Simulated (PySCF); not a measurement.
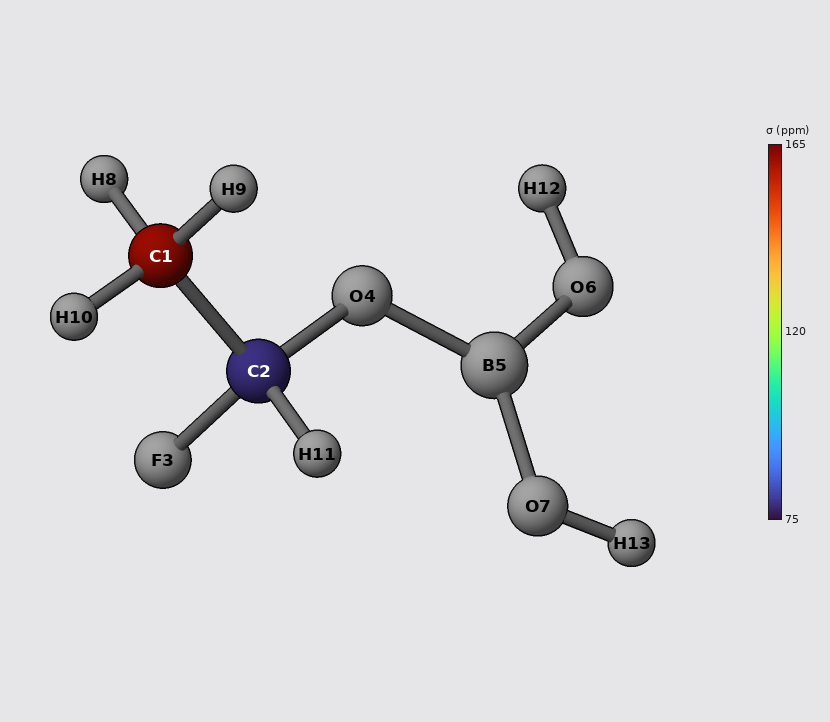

Atoms are coloured by their isotropic NMR shieldings (C only, the others grey). Computed geometry: GFN2-xTB optimisation. No frequency run is at hand to confirm it as a minimum. Method: GIAO PBE0/pcSseg-1 NMR shielding, non-relativistic, gas phase (PySCF 2.14.0).

List the isotropic NMR shieldings of the C atoms.

```json
{"atom": "C1", "σ (ppm)": "162.0"}
{"atom": "C2", "σ (ppm)": "78.8"}
```

The geometry is semi-empirical. Around B such bond lengths and angles can be off by a tenth of an ångström or more and by several degrees, and values that hang on the shape move with them.

Run time: the PBE0/pcSseg-1 NMR shielding run behind this (13 atoms in its input) needed 16 s on one thread (processor not recorded).
